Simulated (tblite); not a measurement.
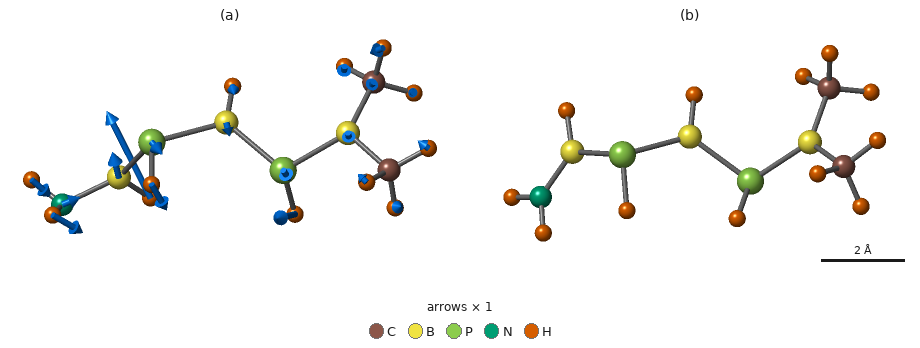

The structure of C2H12B3NP2 before (left) and after (right) a relaxation, at one scale. The blue arrows give the displacements, at their true length.

The picture is a ball-and-stick view, seen from a free direction.

All numbers below come from GFN2-xTB geometry optimisation, gas phase in tblite. 

What changed between the two?

Answer. The atom that moves furthest after the best rigid fit is an H atom (2.44 Å). By element the largest moves are H 2.44 Å, B 0.75 Å, P 0.51 Å, N 0.49 Å, C 0.38 Å. Among the contacts that change: B–N 1.533 → 1.382 Å, B–P 1.937 → 1.847 Å, H–P 1.458 → 1.387 Å, B–P 1.942 → 1.878 Å. Bond angles that change, for instance: B–N–H 110.3° → 123.4°, B–N–H 112.0° → 123.9°, B–P–H 113.2° → 105.5°. Among other motions, groups turn about B–P by about 25°. The energy falls by 71.8 kcal/mol in 184 geometry steps.

Cost: the GFN2-xTB geometry optimisation behind this (20 atoms in its input) took 1.4 s on one thread of Intel Xeon 6975P-C, with a peak memory of 0.18 GiB. The host was shared with other jobs.
